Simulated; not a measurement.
Molecular dynamics, with input and output: CH4BrSi (charge +1) (part 1 of 5)

System: CH4BrSi, charge +1.
Method: RKS B3LYP-D4/def2-SVP.

It belongs to a series of runs on one base structure; here: dynamics from the last frame of an earlier run. Figures and captions count atoms from 1; the log counts them from 0 in places.

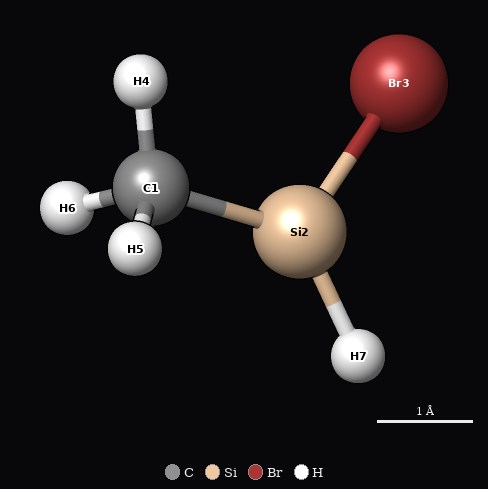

The input geometry (ball-and-stick view, seen at a tilt; atoms are numbered from 1 in the order of the input). Bond lengths as drawn: Br–Si 2.14 Å, C–H 1.10 to 1.15 Å, C–Si 1.83 Å and H–Si 1.47 Å.

**The input**
```yaml
crystal:
  periodic: [false, false, false]
  atoms:
    - { symbol: C, position_ang: [-0.675979, 0.360529, -0.396896] }
    - { symbol: Si, position_ang: [0.810409, -0.259867, 0.461819] }
    - { symbol: Br, position_ang: [0.902472, -2.365603, 0.81095] }
    - { symbol: H, position_ang: [-1.253248, -0.45003, -0.941346] }
    - { symbol: H, position_ang: [-0.415952, 1.282175, -1.034289] }
    - { symbol: H, position_ang: [-1.441942, 0.738216, 0.295174] }
    - { symbol: H, position_ang: [1.907462, 0.44313, 1.140667] }
total_charge: 1
basis:
  gaussian: { orbitals: def2-SVP }
hamiltonian:
  xc: b3lyp
  dispersion: d4
md:
  timestep: 1.0
  n_steps: 150
  ensemble: nve
  temperature: 500.0
  initial_velocities: maxwell_boltzmann
  seed: 456319
  masses: [{ species: H, mass: 2.014 }]
```

Machine: 1 thread of Arm Neoverse V1, 24 GiB of memory available, shared host.

Command:
```bash
dft run input.yaml --threads 1 --pin off --max-ram 2048MiB --backend cpu --events-out ev --progress --plain --runs-dir out
```

**The program's output**
```
Engine: dft, aarch64-unknown-linux-gnu
Functional definition: B3LYP
  parameter a0 = 0.2
  parameter ax = 0.72
  parameter ac = 0.81
  exchange = (1 - a0 - ax)*slater_x + ax*b88_x + a0*exact_x
  correlation = (1 - ac)*vwn_rpa_c + ac*lyp_c
881 factors; integrals over basis functions are off by at most 2.8e-4 eV
mean field evaluation 1: about -79000.0767 eV, gradient 5.8e1 eV
mean field evaluation 2: about -78992.8743 eV, gradient 7.1e1 eV
mean field evaluation 4: about -79008.4506 eV, gradient 3.1e0 eV
mean field evaluation 8: about -79008.4706 eV, gradient 5.3e-2 eV
mean field -79008.47059745 eV, -2903.5077405915 hartree, gradient 1.2e-5 eV, S^2 0.000000; 0 other end points of the search recorded, 0 dependent functions left out
the calculation of the forces begins
reference -79008.47082663 eV, -2903.5077490137 hartree; 29, 29 occupied and 55, 55 virtual orbitals, 881 factors
md step     0: t =     0.00 fs  T =   500.0 K  F+E_penalty+E_count = -79008.67777692 eV  E_kin = 0.323150 eV  conserved = -79008.35462692 eV  (24 SCF iters)
these checks for a lower state are left out or cut short: starts, cluster_reference, orbital_swaps, neighbouring_geometries, increment
881 factors; integrals over basis functions are off by at most 2.8e-4 eV
mean field evaluation 16: about -79008.4917 eV, gradient 1.4e0 eV
mean field -79008.49747705 eV, -2903.5087283985 hartree, gradient 2.1e-5 eV, S^2 0.000000; 0 other end points of the search recorded, 0 dependent functions left out
the calculation of the forces begins
reference -79008.49770564 eV, -2903.5087367992 hartree; 29, 29 occupied and 55, 55 virtual orbitals, 881 factors
md step     1: t =     1.00 fs  T =   540.4 K  F+E_penalty+E_count = -79008.70509281 eV  E_kin = 0.349260 eV  conserved = -79008.35583250 eV  (25 SCF iters, 3 dispersion substeps)
[... from here on the SCF iterations and repeated set-up lines of each step are left out, up to the last step ...]
md step     2: t =     2.00 fs  T =   544.4 K  F+E_penalty+E_count = -79008.70817347 eV  E_kin = 0.351843 eV  conserved = -79008.35633071 eV  (25 SCF iters, 3 dispersion substeps)
md step     3: t =     3.00 fs  T =   503.2 K  F+E_penalty+E_count = -79008.68078354 eV  E_kin = 0.325209 eV  conserved = -79008.35557488 eV  (25 SCF iters, 3 dispersion substeps)
md step     4: t =     4.00 fs  T =   435.7 K  F+E_penalty+E_count = -79008.63557809 eV  E_kin = 0.281603 eV  conserved = -79008.35397500 eV  (25 SCF iters, 3 dispersion substeps)
md step     5: t =     5.00 fs  T =   378.2 K  F+E_penalty+E_count = -79008.59722074 eV  E_kin = 0.244409 eV  conserved = -79008.35281149 eV  (25 SCF iters, 3 dispersion substeps)
md step     6: t =     6.00 fs  T =   356.8 K  F+E_penalty+E_count = -79008.58352607 eV  E_kin = 0.230591 eV  conserved = -79008.35293475 eV  (25 SCF iters, 3 dispersion substeps)
md step     7: t =     7.00 fs  T =   369.5 K  F+E_penalty+E_count = -79008.59283128 eV  E_kin = 0.238804 eV  conserved = -79008.35402679 eV  (25 SCF iters, 3 dispersion substeps)
md step     8: t =     8.00 fs  T =   391.7 K  F+E_penalty+E_count = -79008.60830327 eV  E_kin = 0.253131 eV  conserved = -79008.35517192 eV  (24 SCF iters, 3 dispersion substeps)
md step     9: t =     9.00 fs  T =   396.5 K  F+E_penalty+E_count = -79008.61186420 eV  E_kin = 0.256289 eV  conserved = -79008.35557523 eV  (25 SCF iters, 3 dispersion substeps)
md step    10: t =    10.00 fs  T =   373.7 K  F+E_penalty+E_count = -79008.59655004 eV  E_kin = 0.241512 eV  conserved = -79008.35503769 eV  (24 SCF iters, 3 dispersion substeps)
md step    11: t =    11.00 fs  T =   333.9 K  F+E_penalty+E_count = -79008.56979920 eV  E_kin = 0.215779 eV  conserved = -79008.35402026 eV  (25 SCF iters, 3 dispersion substeps)
md step    12: t =    12.00 fs  T =   299.4 K  F+E_penalty+E_count = -79008.54672818 eV  E_kin = 0.193514 eV  conserved = -79008.35321431 eV  (25 SCF iters, 3 dispersion substeps)
md step    13: t =    13.00 fs  T =   288.6 K  F+E_penalty+E_count = -79008.53957624 eV  E_kin = 0.186497 eV  conserved = -79008.35307950 eV  (25 SCF iters, 3 dispersion substeps)
md step    14: t =    14.00 fs  T =   304.4 K  F+E_penalty+E_count = -79008.55040745 eV  E_kin = 0.196742 eV  conserved = -79008.35366512 eV  (25 SCF iters, 3 dispersion substeps)
md step    15: t =    15.00 fs  T =   333.5 K  F+E_penalty+E_count = -79008.57018391 eV  E_kin = 0.215529 eV  conserved = -79008.35465483 eV  (24 SCF iters, 3 dispersion substeps)
md step    16: t =    16.00 fs  T =   353.2 K  F+E_penalty+E_count = -79008.58377727 eV  E_kin = 0.228295 eV  conserved = -79008.35548238 eV  (25 SCF iters, 3 dispersion substeps)
md step    17: t =    17.00 fs  T =   345.7 K  F+E_penalty+E_count = -79008.57894346 eV  E_kin = 0.223400 eV  conserved = -79008.35554356 eV  (25 SCF iters, 3 dispersion substeps)
md step    18: t =    18.00 fs  T =   310.7 K  F+E_penalty+E_count = -79008.55544026 eV  E_kin = 0.200799 eV  conserved = -79008.35464088 eV  (24 SCF iters, 3 dispersion substeps)
md step    19: t =    19.00 fs  T =   269.4 K  F+E_penalty+E_count = -79008.52747320 eV  E_kin = 0.174114 eV  conserved = -79008.35335917 eV  (25 SCF iters, 3 dispersion substeps)
md step    20: t =    20.00 fs  T =   250.5 K  F+E_penalty+E_count = -79008.51459233 eV  E_kin = 0.161897 eV  conserved = -79008.35269539 eV  (25 SCF iters, 3 dispersion substeps)
md step    21: t =    21.00 fs  T =   268.8 K  F+E_penalty+E_count = -79008.52687712 eV  E_kin = 0.173728 eV  conserved = -79008.35314897 eV  (24 SCF iters, 3 dispersion substeps)
md step    22: t =    22.00 fs  T =   314.3 K  F+E_penalty+E_count = -79008.55744058 eV  E_kin = 0.203126 eV  conserved = -79008.35431414 eV  (24 SCF iters, 3 dispersion substeps)
md step    23: t =    23.00 fs  T =   361.0 K  F+E_penalty+E_count = -79008.58851894 eV  E_kin = 0.233299 eV  conserved = -79008.35522002 eV  (25 SCF iters, 3 dispersion substeps)
md step    24: t =    24.00 fs  T =   388.1 K  F+E_penalty+E_count = -79008.60599230 eV  E_kin = 0.250835 eV  conserved = -79008.35515716 eV  (25 SCF iters, 3 dispersion substeps)
md step    25: t =    25.00 fs  T =   395.5 K  F+E_penalty+E_count = -79008.60994434 eV  E_kin = 0.255609 eV  conserved = -79008.35433508 eV  (24 SCF iters, 3 dispersion substeps)
md step    26: t =    26.00 fs  T =   399.7 K  F+E_penalty+E_count = -79008.61189191 eV  E_kin = 0.258299 eV  conserved = -79008.35359282 eV  (25 SCF iters, 3 dispersion substeps)
md step    27: t =    27.00 fs  T =   416.6 K  F+E_penalty+E_count = -79008.62274536 eV  E_kin = 0.269233 eV  conserved = -79008.35351187 eV  (24 SCF iters, 3 dispersion substeps)
md step    28: t =    28.00 fs  T =   448.8 K  F+E_penalty+E_count = -79008.64404014 eV  E_kin = 0.290035 eV  conserved = -79008.35400474 eV  (25 SCF iters, 3 dispersion substeps)
md step    29: t =    29.00 fs  T =   485.8 K  F+E_penalty+E_count = -79008.66863466 eV  E_kin = 0.313965 eV  conserved = -79008.35466919 eV  (25 SCF iters, 3 dispersion substeps)
md step    30: t =    30.00 fs  T =   512.5 K  F+E_penalty+E_count = -79008.68643524 eV  E_kin = 0.331232 eV  conserved = -79008.35520286 eV  (25 SCF iters, 3 dispersion substeps)
md step    31: t =    31.00 fs  T =   516.5 K  F+E_penalty+E_count = -79008.68923434 eV  E_kin = 0.333797 eV  conserved = -79008.35543721 eV  (25 SCF iters, 3 dispersion substeps)
md step    32: t =    32.00 fs  T =   492.7 K  F+E_penalty+E_count = -79008.67368622 eV  E_kin = 0.318448 eV  conserved = -79008.35523826 eV  (25 SCF iters, 3 dispersion substeps)
md step    33: t =    33.00 fs  T =   446.9 K  F+E_penalty+E_count = -79008.64339449 eV  E_kin = 0.288808 eV  conserved = -79008.35458664 eV  (25 SCF iters, 3 dispersion substeps)
md step    34: t =    34.00 fs  T =   394.8 K  F+E_penalty+E_count = -79008.60889072 eV  E_kin = 0.255144 eV  conserved = -79008.35374703 eV  (25 SCF iters, 3 dispersion substeps)
md step    35: t =    35.00 fs  T =   355.9 K  F+E_penalty+E_count = -79008.58325897 eV  E_kin = 0.230015 eV  conserved = -79008.35324437 eV  (25 SCF iters, 3 dispersion substeps)
md step    36: t =    36.00 fs  T =   341.2 K  F+E_penalty+E_count = -79008.57404614 eV  E_kin = 0.220513 eV  conserved = -79008.35353293 eV  (25 SCF iters, 3 dispersion substeps)
md step    37: t =    37.00 fs  T =   343.9 K  F+E_penalty+E_count = -79008.57671353 eV  E_kin = 0.222235 eV  conserved = -79008.35447824 eV  (25 SCF iters, 3 dispersion substeps)
md step    38: t =    38.00 fs  T =   343.3 K  F+E_penalty+E_count = -79008.57708685 eV  E_kin = 0.221857 eV  conserved = -79008.35522936 eV  (25 SCF iters, 3 dispersion substeps)
md step    39: t =    39.00 fs  T =   323.3 K  F+E_penalty+E_count = -79008.56395057 eV  E_kin = 0.208949 eV  conserved = -79008.35500113 eV  (25 SCF iters, 3 dispersion substeps)
md step    40: t =    40.00 fs  T =   288.3 K  F+E_penalty+E_count = -79008.54034444 eV  E_kin = 0.186355 eV  conserved = -79008.35398961 eV  (24 SCF iters, 3 dispersion substeps)
md step    41: t =    41.00 fs  T =   259.4 K  F+E_penalty+E_count = -79008.52079420 eV  E_kin = 0.167633 eV  conserved = -79008.35316157 eV  (25 SCF iters, 3 dispersion substeps)
md step    42: t =    42.00 fs  T =   254.2 K  F+E_penalty+E_count = -79008.51746154 eV  E_kin = 0.164307 eV  conserved = -79008.35315446 eV  (25 SCF iters, 3 dispersion substeps)
md step    43: t =    43.00 fs  T =   273.7 K  F+E_penalty+E_count = -79008.53063003 eV  E_kin = 0.176889 eV  conserved = -79008.35374067 eV  (26 SCF iters, 3 dispersion substeps)
md step    44: t =    44.00 fs  T =   305.0 K  F+E_penalty+E_count = -79008.55147298 eV  E_kin = 0.197123 eV  conserved = -79008.35435047 eV  (25 SCF iters, 3 dispersion substeps)
md step    45: t =    45.00 fs  T =   333.8 K  F+E_penalty+E_count = -79008.57038877 eV  E_kin = 0.215731 eV  conserved = -79008.35465745 eV  (25 SCF iters, 3 dispersion substeps)
md step    46: t =    46.00 fs  T =   352.4 K  F+E_penalty+E_count = -79008.58234930 eV  E_kin = 0.227724 eV  conserved = -79008.35462508 eV  (25 SCF iters, 3 dispersion substeps)
md step    47: t =    47.00 fs  T =   361.1 K  F+E_penalty+E_count = -79008.58777179 eV  E_kin = 0.233396 eV  conserved = -79008.35437591 eV  (25 SCF iters, 3 dispersion substeps)
md step    48: t =    48.00 fs  T =   365.8 K  F+E_penalty+E_count = -79008.59056722 eV  E_kin = 0.236433 eV  conserved = -79008.35413470 eV  (25 SCF iters, 3 dispersion substeps)
md step    49: t =    49.00 fs  T =   372.2 K  F+E_penalty+E_count = -79008.59464820 eV  E_kin = 0.240574 eV  conserved = -79008.35407395 eV  (25 SCF iters, 3 dispersion substeps)
md step    50: t =    50.00 fs  T =   382.4 K  F+E_penalty+E_count = -79008.60128603 eV  E_kin = 0.247114 eV  conserved = -79008.35417206 eV  (25 SCF iters, 3 dispersion substeps)
md step    51: t =    51.00 fs  T =   394.2 K  F+E_penalty+E_count = -79008.60913795 eV  E_kin = 0.254758 eV  conserved = -79008.35437998 eV  (25 SCF iters, 3 dispersion substeps)
md step    52: t =    52.00 fs  T =   402.7 K  F+E_penalty+E_count = -79008.61493990 eV  E_kin = 0.260256 eV  conserved = -79008.35468373 eV  (25 SCF iters, 3 dispersion substeps)
md step    53: t =    53.00 fs  T =   401.6 K  F+E_penalty+E_count = -79008.61434237 eV  E_kin = 0.259564 eV  conserved = -79008.35477855 eV  (25 SCF iters, 3 dispersion substeps)
md step    54: t =    54.00 fs  T =   390.2 K  F+E_penalty+E_count = -79008.60649234 eV  E_kin = 0.252200 eV  conserved = -79008.35429243 eV  (25 SCF iters, 3 dispersion substeps)
md step    55: t =    55.00 fs  T =   379.3 K  F+E_penalty+E_count = -79008.59871091 eV  E_kin = 0.245150 eV  conserved = -79008.35356068 eV  (25 SCF iters, 3 dispersion substeps)
md step    56: t =    56.00 fs  T =   383.8 K  F+E_penalty+E_count = -79008.60141518 eV  E_kin = 0.248020 eV  conserved = -79008.35339565 eV  (25 SCF iters, 3 dispersion substeps)
md step    57: t =    57.00 fs  T =   406.7 K  F+E_penalty+E_count = -79008.61681864 eV  E_kin = 0.262859 eV  conserved = -79008.35395970 eV  (25 SCF iters, 3 dispersion substeps)
md step    58: t =    58.00 fs  T =   436.2 K  F+E_penalty+E_count = -79008.63649145 eV  E_kin = 0.281889 eV  conserved = -79008.35460280 eV  (24 SCF iters, 3 dispersion substeps)
md step    59: t =    59.00 fs  T =   457.5 K  F+E_penalty+E_count = -79008.65040375 eV  E_kin = 0.295658 eV  conserved = -79008.35474580 eV  (25 SCF iters, 3 dispersion substeps)
md step    60: t =    60.00 fs  T =   466.0 K  F+E_penalty+E_count = -79008.65558835 eV  E_kin = 0.301200 eV  conserved = -79008.35438786 eV  (24 SCF iters, 3 dispersion substeps)
md step    61: t =    61.00 fs  T =   468.4 K  F+E_penalty+E_count = -79008.65662162 eV  E_kin = 0.302708 eV  conserved = -79008.35391404 eV  (25 SCF iters, 3 dispersion substeps)
md step    62: t =    62.00 fs  T =   474.0 K  F+E_penalty+E_count = -79008.66008946 eV  E_kin = 0.306376 eV  conserved = -79008.35371347 eV  (25 SCF iters, 3 dispersion substeps)
md step    63: t =    63.00 fs  T =   487.2 K  F+E_penalty+E_count = -79008.66876650 eV  E_kin = 0.314879 eV  conserved = -79008.35388755 eV  (25 SCF iters, 3 dispersion substeps)
md step    64: t =    64.00 fs  T =   504.0 K  F+E_penalty+E_count = -79008.67996911 eV  E_kin = 0.325742 eV  conserved = -79008.35422753 eV  (25 SCF iters, 3 dispersion substeps)
md step    65: t =    65.00 fs  T =   516.6 K  F+E_penalty+E_count = -79008.68840793 eV  E_kin = 0.333893 eV  conserved = -79008.35451495 eV  (25 SCF iters, 3 dispersion substeps)
md step    66: t =    66.00 fs  T =   517.9 K  F+E_penalty+E_count = -79008.68942212 eV  E_kin = 0.334687 eV  conserved = -79008.35473516 eV  (25 SCF iters, 3 dispersion substeps)
md step    67: t =    67.00 fs  T =   502.7 K  F+E_penalty+E_count = -79008.67974044 eV  E_kin = 0.324906 eV  conserved = -79008.35483461 eV  (24 SCF iters, 3 dispersion substeps)
md step    68: t =    68.00 fs  T =   470.6 K  F+E_penalty+E_count = -79008.65870359 eV  E_kin = 0.304172 eV  conserved = -79008.35453199 eV  (24 SCF iters, 3 dispersion substeps)
md step    69: t =    69.00 fs  T =   430.1 K  F+E_penalty+E_count = -79008.63181525 eV  E_kin = 0.277999 eV  conserved = -79008.35381669 eV  (24 SCF iters, 3 dispersion substeps)
md step    70: t =    70.00 fs  T =   397.1 K  F+E_penalty+E_count = -79008.60996719 eV  E_kin = 0.256620 eV  conserved = -79008.35334765 eV  (25 SCF iters, 3 dispersion substeps)
md step    71: t =    71.00 fs  T =   381.0 K  F+E_penalty+E_count = -79008.59993957 eV  E_kin = 0.246258 eV  conserved = -79008.35368190 eV  (24 SCF iters, 3 dispersion substeps)
md step    72: t =    72.00 fs  T =   375.1 K  F+E_penalty+E_count = -79008.59685851 eV  E_kin = 0.242429 eV  conserved = -79008.35442958 eV  (24 SCF iters, 3 dispersion substeps)
md step    73: t =    73.00 fs  T =   363.4 K  F+E_penalty+E_count = -79008.58967961 eV  E_kin = 0.234886 eV  conserved = -79008.35479332 eV  (24 SCF iters, 3 dispersion substeps)
md step    74: t =    74.00 fs  T =   337.5 K  F+E_penalty+E_count = -79008.57263311 eV  E_kin = 0.218130 eV  conserved = -79008.35450337 eV  (24 SCF iters, 3 dispersion substeps)
md step    75: t =    75.00 fs  T =   302.9 K  F+E_penalty+E_count = -79008.54962294 eV  E_kin = 0.195742 eV  conserved = -79008.35388048 eV  (25 SCF iters, 3 dispersion substeps)
md step    76: t =    76.00 fs  T =   273.1 K  F+E_penalty+E_count = -79008.52988781 eV  E_kin = 0.176520 eV  conserved = -79008.35336804 eV  (25 SCF iters, 3 dispersion substeps)
md step    77: t =    77.00 fs  T =   260.3 K  F+E_penalty+E_count = -79008.52138944 eV  E_kin = 0.168213 eV  conserved = -79008.35317630 eV  (25 SCF iters, 3 dispersion substeps)
md step    78: t =    78.00 fs  T =   269.5 K  F+E_penalty+E_count = -79008.52741247 eV  E_kin = 0.174184 eV  conserved = -79008.35322883 eV  (24 SCF iters, 3 dispersion substeps)
md step    79: t =    79.00 fs  T =   300.0 K  F+E_penalty+E_count = -79008.54730028 eV  E_kin = 0.193897 eV  conserved = -79008.35340360 eV  (25 SCF iters, 3 dispersion substeps)
md step    80: t =    80.00 fs  T =   346.9 K  F+E_penalty+E_count = -79008.57798020 eV  E_kin = 0.224191 eV  conserved = -79008.35378925 eV  (25 SCF iters, 3 dispersion substeps)
md step    81: t =    81.00 fs  T =   399.8 K  F+E_penalty+E_count = -79008.61293324 eV  E_kin = 0.258412 eV  conserved = -79008.35452133 eV  (25 SCF iters, 3 dispersion substeps)
md step    82: t =    82.00 fs  T =   442.2 K  F+E_penalty+E_count = -79008.64107804 eV  E_kin = 0.285783 eV  conserved = -79008.35529502 eV  (24 SCF iters, 3 dispersion substeps)
md step    83: t =    83.00 fs  T =   458.7 K  F+E_penalty+E_count = -79008.65186777 eV  E_kin = 0.296484 eV  conserved = -79008.35538371 eV  (25 SCF iters, 3 dispersion substeps)
md step    84: t =    84.00 fs  T =   450.2 K  F+E_penalty+E_count = -79008.64550310 eV  E_kin = 0.290991 eV  conserved = -79008.35451225 eV  (25 SCF iters, 3 dispersion substeps)
md step    85: t =    85.00 fs  T =   437.0 K  F+E_penalty+E_count = -79008.63593377 eV  E_kin = 0.282422 eV  conserved = -79008.35351194 eV  (25 SCF iters, 3 dispersion substeps)
md step    86: t =    86.00 fs  T =   440.9 K  F+E_penalty+E_count = -79008.63844086 eV  E_kin = 0.284971 eV  conserved = -79008.35346981 eV  (25 SCF iters, 3 dispersion substeps)
md step    87: t =    87.00 fs  T =   464.1 K  F+E_penalty+E_count = -79008.65423917 eV  E_kin = 0.299940 eV  conserved = -79008.35429906 eV  (25 SCF iters, 3 dispersion substeps)
md step    88: t =    88.00 fs  T =   489.6 K  F+E_penalty+E_count = -79008.67142883 eV  E_kin = 0.316436 eV  conserved = -79008.35499312 eV  (25 SCF iters, 3 dispersion substeps)
md step    89: t =    89.00 fs  T =   501.4 K  F+E_penalty+E_count = -79008.67910272 eV  E_kin = 0.324071 eV  conserved = -79008.35503126 eV  (25 SCF iters, 3 dispersion substeps)
md step    90: t =    90.00 fs  T =   496.2 K  F+E_penalty+E_count = -79008.67546751 eV  E_kin = 0.320720 eV  conserved = -79008.35474722 eV  (25 SCF iters, 3 dispersion substeps)
md step    91: t =    91.00 fs  T =   478.5 K  F+E_penalty+E_count = -79008.66387338 eV  E_kin = 0.309278 eV  conserved = -79008.35459510 eV  (25 SCF iters, 3 dispersion substeps)
md step    92: t =    92.00 fs  T =   451.8 K  F+E_penalty+E_count = -79008.64652401 eV  E_kin = 0.291972 eV  conserved = -79008.35455182 eV  (25 SCF iters, 3 dispersion substeps)
```

The B3LYP-D4/def2-SVP dynamics run behind this (7 atoms in its input) took 7.1 min on one thread of Arm Neoverse V1. The machine was shared, and the program was a development build.
